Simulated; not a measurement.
# Run report: C$_{3}$H$_{4}$Zn, single-point calculation

System: C$_{3}$H$_{4}$Zn, multiplicity 3, SMILES C=C=[CH][ZnH].
Method: UKS revPBE0/ANO-RCC-VTZP.

The geometry comes from this level: PBE0-D4/def2-TZVP.

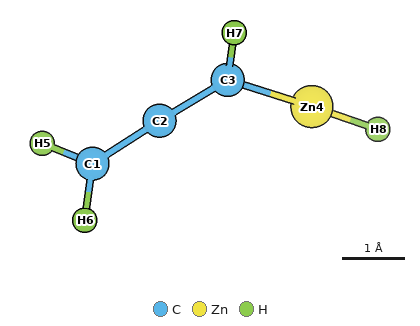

Fig. 1: The structure as given in the input (ball-and-stick view, seen at a tilt; atoms are numbered from 1 in the order of the input). Sticks mark near contacts. Bond lengths as drawn: C–C 1.30 to 1.31 Å, C–H 1.08 to 1.09 Å, C–Zn 1.93 Å and H–Zn 1.54 Å.

## Input
```yaml
crystal:
  periodic: [true, true, true]
  atoms:
    - {symbol: C, position_ang: [-0.484470, 1.665671, -0.284038]}
    - {symbol: C, position_ang: [0.232721, 0.589887, -0.102393]}
    - {symbol: C, position_ang: [0.894269, -0.512796, 0.084031]}
    - {symbol: Zn, position_ang: [-0.112397, -2.130647, 0.366569]}
    - {symbol: H, position_ang: [-0.788024, 1.975268, -1.278046]}
    - {symbol: H, position_ang: [-0.779845, 2.289764, 0.552207]}
    - {symbol: H, position_ang: [1.981889, -0.474287, 0.072565]}
    - {symbol: H, position_ang: [-0.944144, -3.402850, 0.589095]}
basis:
  gaussian: {orbitals: ANO-RCC-VTZP}
magnetization: {spin_polarized: true, initial_magnetization: 2}
hamiltonian: {xc: {name: revPBE0}}
output: {forces: true}
```

Machine: 2 threads of AMD EPYC, 23 GiB of memory available, shared host.

Run as:
```bash
dft run in.yaml --threads 2 --pin off --events-out ev --progress --plain --max-ram 4352MiB
```

## The program's output
```
Error: YAML parse error: error: line 2 column 3: crystal: missing field `lattice` (a structure is typed as `lattice` and `atoms`, a molecule's as `atoms` in Å alone, or read from a run's directory, `checkpoint`)
 --> <input>:2:3
  |
1 | crystal:
2 |   periodic: [true, true, true]
  |   ^ crystal: missing field `lattice` (a structure is typed as `lattice` and `atoms`, a molecule's as `atoms` in Å alone, or read from a run's directory, `checkpoint`)
3 |   atoms:
4 |     - {symbol: C, position_ang: [-0.484470, 1.665671, -0.284038]}
  |
```

## Outcome

```json
{"quantity": "outcome", "value": "refused by the program"}
```

## What went wrong

This input holds a deliberate fault: periodic. The program refused the input: “YAML parse error: error: line 2 column 3: crystal: missing field `lattice` (a structure is typed as `lattice` and `atoms`, a molecule's as `atoms` in Å alone, or read from a run's directory, `checkpoint`) --> <input>:2:3 | 1 | crystal: 2 | periodic: [true, true, true] | ^ crystal: missing field `lattice` (a structure …”

The run behind this (8 atoms in its input) lasted 0.05 s of wall time on 2 threads of AMD EPYC 7B13. The machine was shared, and the program was a development build.
